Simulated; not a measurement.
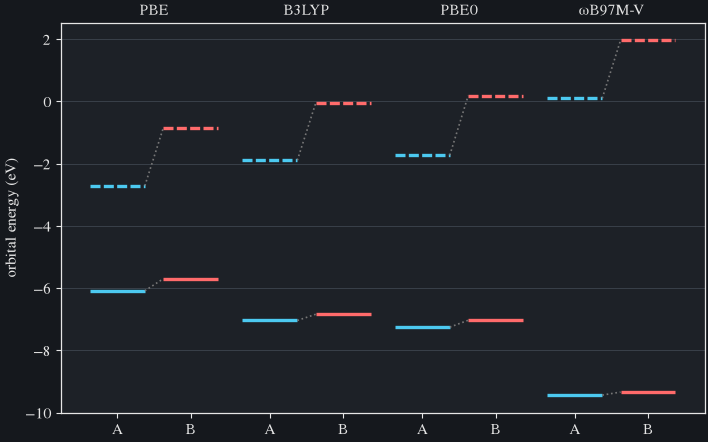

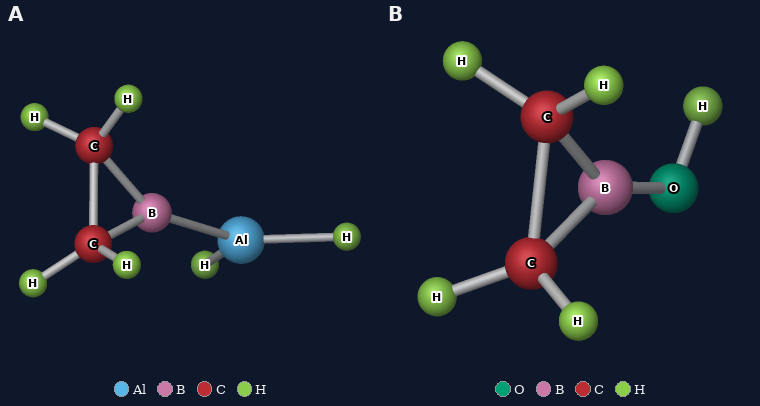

One change: A, C₂H₆AlB (SMILES [AlH2][B]1CC1), becomes B, C₂H₅BO (SMILES OB1CC1). AlH₂ on B is replaced by OH. HOMO (solid) and LUMO (dashed) computed in def2-TZVPP at PBE0-D4/def2-TZVP geometries, both minima by their frequencies, gas phase. Empty levels above zero depend strongly on the basis.

What does the change do to HOMO and LUMO?

PBE: the HOMO rises by 0.38 eV, the LUMO rises by 1.84 eV, and the separation goes from 3.38 to 4.84 eV. B3LYP: the HOMO rises by 0.20 eV, the LUMO rises by 1.83 eV, and the separation goes from 5.15 to 6.78 eV. PBE0: the HOMO rises by 0.22 eV, the LUMO rises by 1.90 eV, and the separation goes from 5.52 to 7.21 eV. ωB97M-V: the HOMO rises by 0.10 eV, the LUMO rises by 1.86 eV, and the separation goes from 9.54 to 11.30 eV.

Do the functionals agree on the effect?

They agree on the direction for both levels; the HOMO shift lies between 0.10 and 0.38 eV and the LUMO shift between 1.83 and 1.90 eV, while the separations themselves differ by up to 6.5 eV between functionals.
